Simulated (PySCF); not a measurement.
# Geometry relaxation of C2H4N2O2Si

The run: geometry relaxation of C2H4N2O2Si, SMILES O[SiH2]c1ncon1. Method and program: PBE0-D3(BJ)/def2-SVP geometry optimisation, gas phase (PySCF 2.14.0).

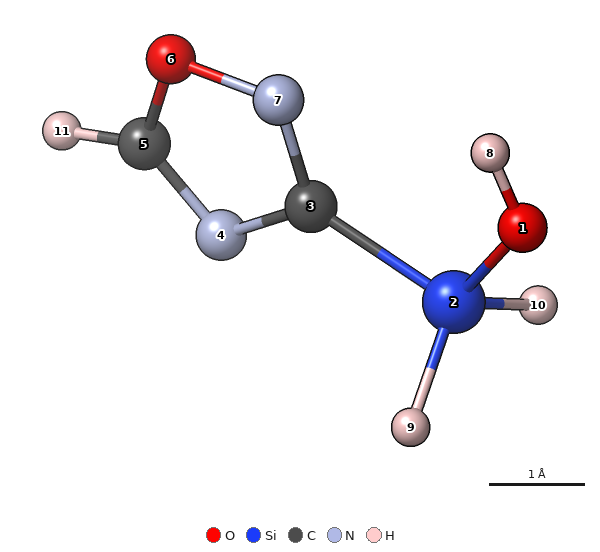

*The input geometry (ball-and-stick view, seen at a tilt; atoms are numbered from 1 in the order of the input).*

### The input
```
{"job": {"xc": "PBE0", "basis": "def2-SVP", "d3": "d3bj", "grid": 1, "shake": 0.01, "kind": "geom"}, "charge": 0, "multiplicity": 1}
O     -2.298290    -0.547310     1.309400
Si    -1.637220     0.377500     0.147750
C      0.202400     0.042520     0.179500
N      1.184100     0.634450    -0.634220
C      2.257030     0.091690    -0.255180
O      2.104500    -0.769170     0.744030
N      0.778980    -0.798930     1.017470
H     -1.785350    -1.103440     1.846970
H     -1.851890     1.797970     0.473410
H     -2.148740    -0.033500    -1.142290
H      3.232590     0.282390    -0.622670
```

The first line tells a small driver script what to run in PySCF; the rest is the geometry in Å.

Launched with:
```bash
OMP_NUM_THREADS=1 python <driver script> task.json out
```

### Log
```
step   0  E = -627.21476339  max force = 0.045685
step   1  E = -627.22163747  max force = 0.007406
step   2  E = -627.22210588  max force = 0.002911
step   3  E = -627.22215234  max force = 0.003988
step   4  E = -627.22224769  max force = 0.001807
step   5  E = -627.22225332  max force = 0.001403
step   6  E = -627.22225990  max force = 0.000494
step   7  E = -627.22226061  max force = 0.000614
step   8  E = -627.22226211  max force = 0.000301
optimisation converged
```

### Trajectory as extended XYZ (Å, eV, eV/Å), 9 frames, from step=0 to step=8
```
11
Properties=species:S:1:pos:R:3:forces:R:3 step=0 energy=-17067.38304
O    -2.2983   -0.5473    1.3094   -1.6635   0.5697  -0.3641
Si   -1.6372    0.3775    0.1477    0.4540   0.1903   0.3534
C     0.2024    0.0425    0.1795    2.3393  -0.1365  -0.0218
N     1.1841    0.6344   -0.6342   -2.3492   0.6566  -0.6144
C     2.2570    0.0917   -0.2552    0.2658  -0.3701   0.7092
O     2.1045   -0.7692    0.7440    0.0171  -0.1581   0.0239
N     0.7790   -0.7989    1.0175   -1.1329   0.0121   0.1148
H    -1.7853   -1.1034    1.8470    1.2053  -1.1508   1.0935
H    -1.8519    1.7980    0.4734   -0.0576   0.3261  -0.1791
H    -2.1487   -0.0335   -1.1423   -0.2817   0.0127  -0.8016
H     3.2326    0.2824   -0.6227    1.2033   0.0482  -0.3138
11
Properties=species:S:1:pos:R:3:forces:R:3 step=1 energy=-17067.57010
O    -1.9336   -0.7049    1.2850    0.1787  -0.3180   0.3725
Si   -1.2647    0.2355    0.1022    0.0349   0.0868  -0.2361
C     0.5943   -0.0934    0.1041   -0.1855  -0.0902  -0.0067
N     1.5318    0.4771   -0.7229    0.3635  -0.0623   0.0883
C     2.6226   -0.1006   -0.3255   -0.1140   0.1250  -0.1154
O     2.4359   -0.9730    0.6557    0.0841  -0.0299   0.0562
N     1.0946   -0.9683    0.9376    0.0381   0.0418  -0.0059
H    -1.3376   -1.2534    1.8251   -0.2182   0.3533  -0.3808
H    -1.4878    1.6902    0.3198   -0.0090   0.0025   0.1281
H    -1.7956   -0.1021   -1.2506    0.0004  -0.0825   0.0782
H     3.6485    0.0404   -0.6803   -0.1732  -0.0266   0.0215
11
Properties=species:S:1:pos:R:3:forces:R:3 step=2 energy=-17067.58284
O    -1.9158   -0.7096    1.2818   -0.0659  -0.0948   0.1306
Si   -1.2718    0.2395    0.0925    0.0100   0.1111  -0.1354
C     0.5885   -0.0871    0.0932    0.0884  -0.0316   0.0805
N     1.5431    0.4808   -0.7200    0.0983  -0.1039  -0.0549
C     2.6220   -0.1072   -0.3172   -0.0057   0.1497  -0.0351
O     2.4297   -0.9683    0.6725   -0.1138  -0.0079  -0.0237
N     1.0847   -0.9540    0.9389   -0.0702  -0.0369   0.0452
H    -1.2890   -1.2390    1.7891    0.0309   0.0408  -0.0584
H    -1.5073    1.6884    0.3424    0.0145  -0.0126   0.0372
H    -1.8193   -0.1139   -1.2465    0.0135  -0.0270   0.0153
H     3.6435    0.0178   -0.6765   -0.0001   0.0132  -0.0014
11
Properties=species:S:1:pos:R:3:forces:R:3 step=3 energy=-17067.58411
O    -1.8957   -0.7087    1.2868   -0.2051   0.0654  -0.0362
Si   -1.2778    0.2444    0.0836   -0.0033   0.0466  -0.0372
C     0.5809   -0.0930    0.0780    0.0360  -0.0230  -0.1045
N     1.5457    0.4604   -0.7371   -0.1080   0.1501   0.0579
C     2.6218   -0.1033   -0.3038   -0.1230  -0.1506  -0.0339
O     2.4115   -0.9664    0.6825    0.0729  -0.0386   0.1373
N     1.0642   -0.9558    0.9345    0.0693   0.0766  -0.0517
H    -1.2379   -1.2236    1.7604    0.1739  -0.1381   0.1208
H    -1.5078    1.6902    0.3560    0.0134  -0.0083  -0.0251
H    -1.8424   -0.1222   -1.2425    0.0024   0.0195  -0.0242
H     3.6459    0.0255   -0.6482    0.0716   0.0005  -0.0031
11
Properties=species:S:1:pos:R:3:forces:R:3 step=4 energy=-17067.58670
O    -1.8938   -0.7136    1.2855   -0.0929   0.0260  -0.0133
Si   -1.2792    0.2449    0.0819    0.0036   0.0021  -0.0011
C     0.5807   -0.0886    0.0774   -0.0089   0.0119  -0.0164
N     1.5459    0.4664   -0.7345   -0.0538  -0.0207   0.0134
C     2.6178   -0.1099   -0.3052    0.0569   0.0039   0.0160
O     2.4099   -0.9624    0.6913   -0.0034  -0.0184  -0.0066
N     1.0624   -0.9470    0.9391    0.0066   0.0350  -0.0079
H    -1.2309   -1.2295    1.7570    0.0741  -0.0470   0.0367
H    -1.5083    1.6902    0.3537   -0.0006   0.0002  -0.0122
H    -1.8404   -0.1185   -1.2471   -0.0010   0.0121  -0.0092
H     3.6441    0.0153   -0.6488    0.0194  -0.0051   0.0006
11
Properties=species:S:1:pos:R:3:forces:R:3 step=5 energy=-17067.58686
O    -1.8937   -0.7164    1.2847   -0.0059  -0.0014   0.0025
Si   -1.2821    0.2451    0.0803    0.0059  -0.0038   0.0018
C     0.5793   -0.0847    0.0750    0.0722   0.0151   0.0103
N     1.5491    0.4649   -0.7343   -0.0041   0.0057  -0.0415
C     2.6206   -0.1118   -0.3021   -0.0232   0.0077  -0.0038
O     2.4074   -0.9620    0.6953   -0.0302   0.0197   0.0176
N     1.0598   -0.9385    0.9415   -0.0079  -0.0547   0.0226
H    -1.2252   -1.2321    1.7528    0.0064   0.0058  -0.0097
H    -1.5126    1.6902    0.3506   -0.0048   0.0010  -0.0016
H    -1.8431   -0.1161   -1.2497    0.0012   0.0042  -0.0011
H     3.6489    0.0088   -0.6439   -0.0095   0.0006   0.0028
11
Properties=species:S:1:pos:R:3:forces:R:3 step=6 energy=-17067.58703
O    -1.8923   -0.7173    1.2827    0.0131  -0.0045   0.0023
Si   -1.2823    0.2457    0.0781    0.0038  -0.0123   0.0032
C     0.5792   -0.0853    0.0737    0.0107  -0.0027  -0.0024
N     1.5490    0.4607   -0.7376    0.0041  -0.0029  -0.0032
C     2.6196   -0.1128   -0.2988    0.0083   0.0035  -0.0002
O     2.4053   -0.9578    0.7030   -0.0171   0.0055  -0.0141
N     1.0571   -0.9371    0.9439   -0.0038  -0.0032   0.0254
H    -1.2193   -1.2321    1.7462   -0.0110   0.0112  -0.0107
H    -1.5129    1.6907    0.3494   -0.0030   0.0007  -0.0007
H    -1.8437   -0.1140   -1.2521    0.0006   0.0035  -0.0018
H     3.6486    0.0067   -0.6385   -0.0056   0.0013   0.0022
11
Properties=species:S:1:pos:R:3:forces:R:3 step=7 energy=-17067.58705
O    -1.8925   -0.7182    1.2788    0.0101  -0.0020  -0.0019
Si   -1.2820    0.2458    0.0752    0.0006  -0.0051   0.0037
C     0.5795   -0.0851    0.0748   -0.0316   0.0169   0.0040
N     1.5497    0.4586   -0.7375   -0.0040  -0.0166   0.0034
C     2.6194   -0.1140   -0.2958    0.0052  -0.0084   0.0101
O     2.4031   -0.9558    0.7085    0.0206   0.0002   0.0052
N     1.0553   -0.9333    0.9498    0.0090   0.0098  -0.0216
H    -1.2175   -1.2320    1.7405   -0.0102   0.0041  -0.0017
H    -1.5142    1.6905    0.3468   -0.0022  -0.0001  -0.0007
H    -1.8413   -0.1129   -1.2562    0.0015   0.0014  -0.0025
H     3.6487    0.0038   -0.6347    0.0010  -0.0003   0.0021
11
Properties=species:S:1:pos:R:3:forces:R:3 step=8 energy=-17067.58709
O    -1.8938   -0.7185    1.2757    0.0063   0.0000  -0.0040
Si   -1.2820    0.2458    0.0731   -0.0026  -0.0008  -0.0014
C     0.5795   -0.0847    0.0749   -0.0155   0.0022   0.0024
N     1.5509    0.4561   -0.7378    0.0018  -0.0049   0.0017
C     2.6203   -0.1149   -0.2930   -0.0009  -0.0040   0.0052
O     2.4028   -0.9540    0.7131    0.0099  -0.0011   0.0021
N     1.0546   -0.9311    0.9521    0.0040   0.0098  -0.0072
H    -1.2192   -1.2321    1.7379   -0.0061   0.0005   0.0020
H    -1.5155    1.6904    0.3445   -0.0004  -0.0008   0.0005
H    -1.8393   -0.1121   -1.2593    0.0017  -0.0005  -0.0018
H     3.6499    0.0026   -0.6307    0.0020  -0.0004   0.0004
```

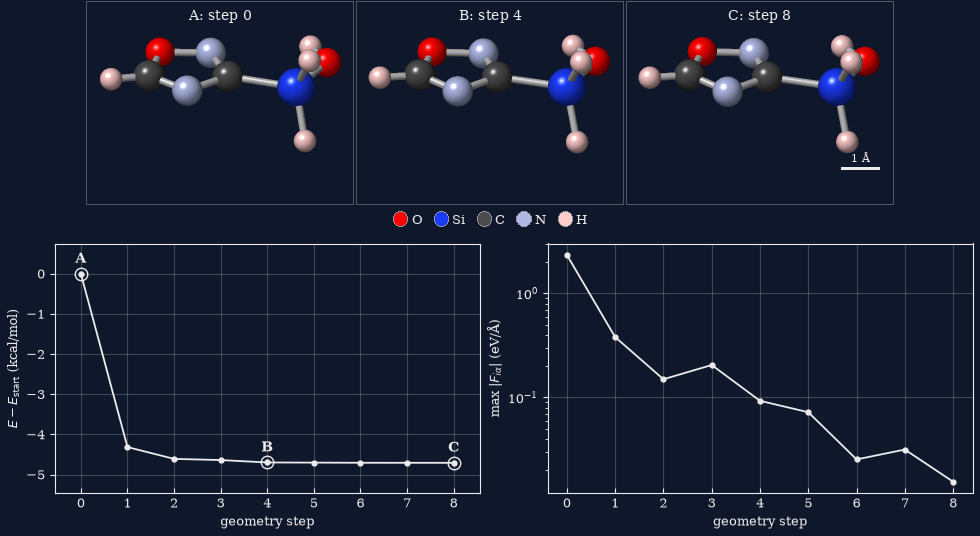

*Frames of the relaxation (ball-and-stick view, seen at a tilt) above the curves, on which the letters mark them (steps are counted from 0).*

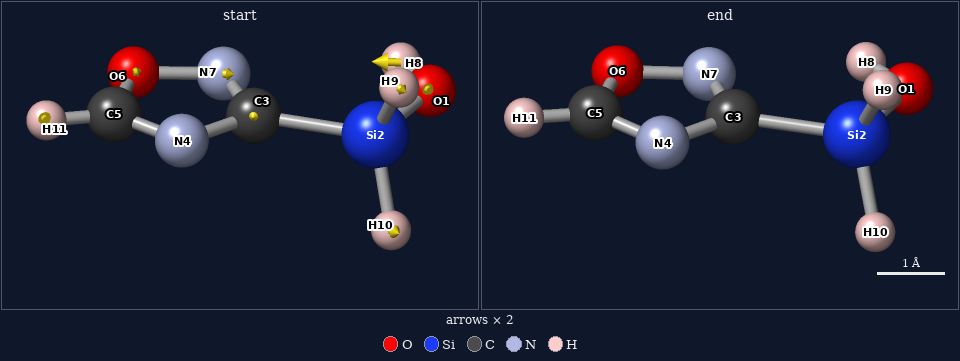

*Before (left) and after (right) the relaxation, at one scale (ball-and-stick view, seen at a tilt). The yellow arrows give the displacements, magnified 2 times.*

After 8 geometry steps the energy has fallen by 4.71 kcal/mol. The largest force component goes from 2.3 to 0.015 eV/Å. H8 moves most after the best rigid fit: 0.22 Å. Largest moves by element: H 0.22 Å, N 0.09 Å, O 0.08 Å, C 0.05 Å, Si 0.02 Å. Distances before and after: Si2–H10 1.447 → 1.488 Å, O1–H8 0.928 → 0.966 Å, O1–Si2 1.625 → 1.658 Å, N4–C5 1.261 → 1.291 Å. Among the angles that change: Si2–O1–H8 122.0° → 113.5°, Si2–C3–N7 123.7° → 118.1°, H9–Si2–H10 114.8° → 109.8°. (Atoms are counted from 1 in the order of the input.)

### Results in brief

```csv
quantity,value
outcome,converged
total energy,−627.222262 hartree
dipole moment,2.13 D
point group,Cs
hardware,"1 CPU thread, shared host"
wall time,60 s
peak memory,0.49 GiB
```

Hardware used: one thread of Arm Neoverse V1. The machine was shared with other jobs.
